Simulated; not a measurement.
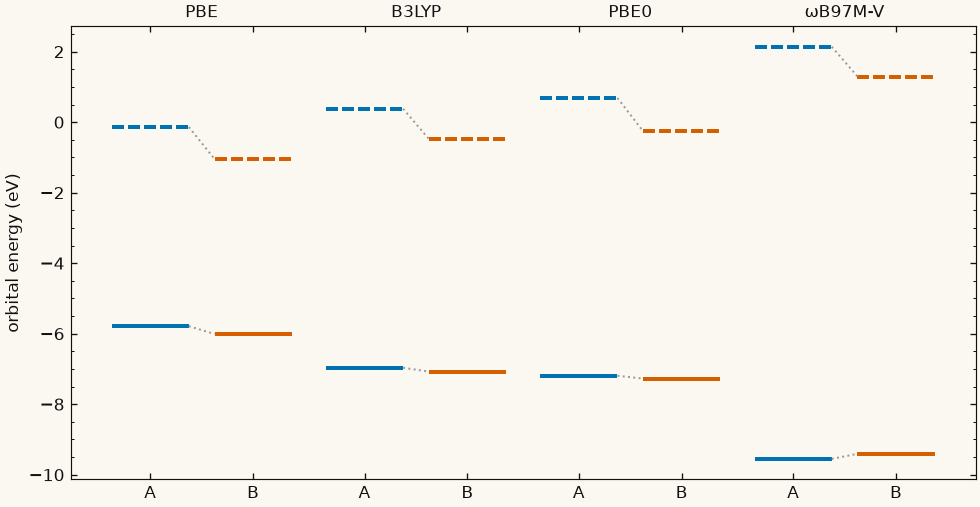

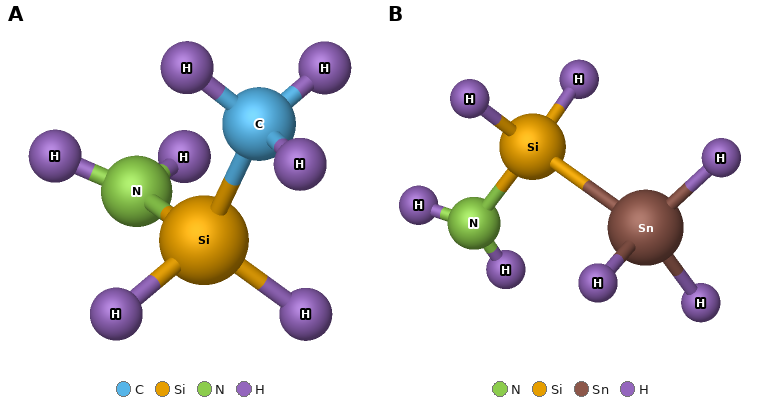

One change: A, CH₇NSi (SMILES C[SiH2]N), becomes B, SnSiNH₇ (SMILES N[SiH2][SnH3]). CH₃ on Si is replaced by SnH₃. HOMO (solid) and LUMO (dashed) computed in def2-TZVPP at PBE0-D4/def2-TZVP geometries, both minima by their frequencies, gas phase. Empty levels above zero depend strongly on the basis.

What does the change do to HOMO and LUMO?

PBE: the HOMO falls by 0.22 eV, the LUMO falls by 0.91 eV, and the separation goes from 5.65 to 4.96 eV. B3LYP: the HOMO falls by 0.11 eV, the LUMO falls by 0.86 eV, and the separation goes from 7.34 to 6.60 eV. PBE0: the HOMO falls by 0.08 eV, the LUMO falls by 0.94 eV, and the separation goes from 7.88 to 7.01 eV. ωB97M-V: the HOMO rises by 0.14 eV, the LUMO falls by 0.84 eV, and the separation goes from 11.69 to 10.70 eV.

Do the functionals agree on the effect?

Not on every direction; the HOMO shift lies between −0.22 and 0.14 eV and the LUMO shift between −0.94 and −0.84 eV, while the separations themselves differ by up to 6.0 eV between functionals.

Caveats: core potentials past krypton; spin-orbit coupling is left out, and with Sn it can shift these values.
